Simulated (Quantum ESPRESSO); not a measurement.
# Energy of Ni against its magnetic moment

Ni (space group Fm3̄m, No. 225); a = 3.524 Å. The total spin moment was held at a series of values, computed with PBE in Quantum ESPRESSO (a plane-wave cutoff of 544 eV and 16 × 16 × 16 k-points). The second plot shows the slope dE/dM, which is the magnetic field needed to hold each moment (1 meV/μB is 17.3 T). Energies count from the state without a moment.

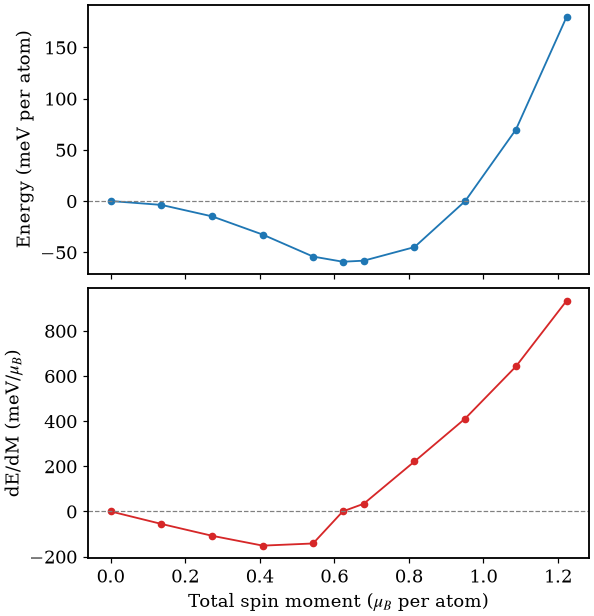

The curve falls from the start: without spin the crystal is unstable towards a moment, as by Stoner's criterion. A run with a free moment settles at 0.62 μB per atom, where the slope vanishes. The lowest point of the curve is 59.2 meV below the state without spin. Holding 1.22 μB would take about 16000 T, far more than any laboratory magnet gives. The real crystal is a ferromagnet.

Wall times in the study that this comes from, which may hold more runs than are used here (Quantum ESPRESSO's pw.x, SCF, PBE, spin-polarised, Ni, 1 atom, k-mesh 16×16×16, cutoff 544.2 eV): 11 runs, 4.6 to 5 s each, on 4 MPI ranks of Arm Neoverse V2, shared host.

[This study's Quantum ESPRESSO runs used version 7.5.]
